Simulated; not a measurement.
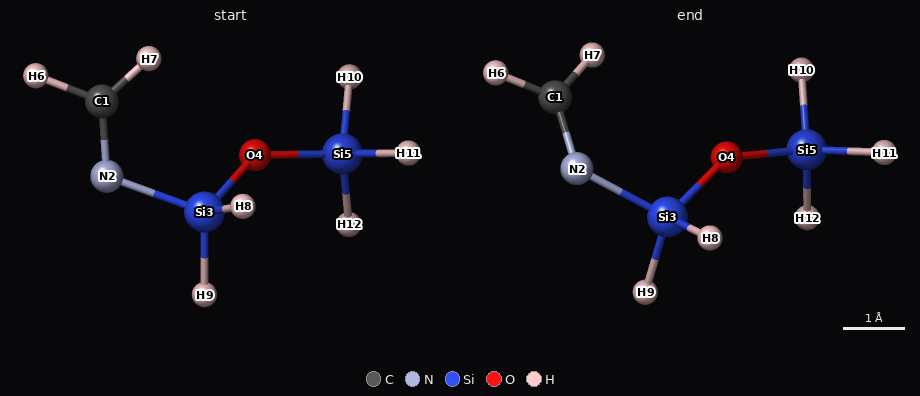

The structure of CH$_{7}$NOSi$_{2}$ (coarse preliminary run) before (left) and after (right) a relaxation, at one scale.

The picture is a ball-and-stick view, seen from a free direction.

The start comes from a force field.

Computed with an electronic-structure code, RKS PBE-D4/def2-SVP. Settings: force threshold 0.03 eV/Å; at most 200 steps.

Q: Summarise the run.

A: After 10 geometry steps the energy has fallen by 13.6 kcal/mol. The largest force component goes from 3.7 to 0.016 eV/Å. The largest move after the best rigid fit is that of H7, 0.98 Å. By element the largest moves are H 0.98 Å, N 0.53 Å, O 0.39 Å, C 0.17 Å, Si 0.15 Å. Near-neighbour distances that change, for instance: Si3–H8 1.422 → 1.500 Å, O4–Si5 1.607 → 1.671 Å, C1–H6 1.176 → 1.116 Å, C1–H7 1.067 → 1.120 Å. Among the angles between lasting bonds that change: C1–N2–Si3 113.7° → 126.7°, Si3–O4–Si5 138.2° → 148.0°, N2–C1–H7 129.8° → 124.5°. Among other motions, groups turn about N2–Si3 by about 55°, O4–Si5 by about 25°. The run took 16 s on 4 threads of Arm Neoverse V1 (shared host).
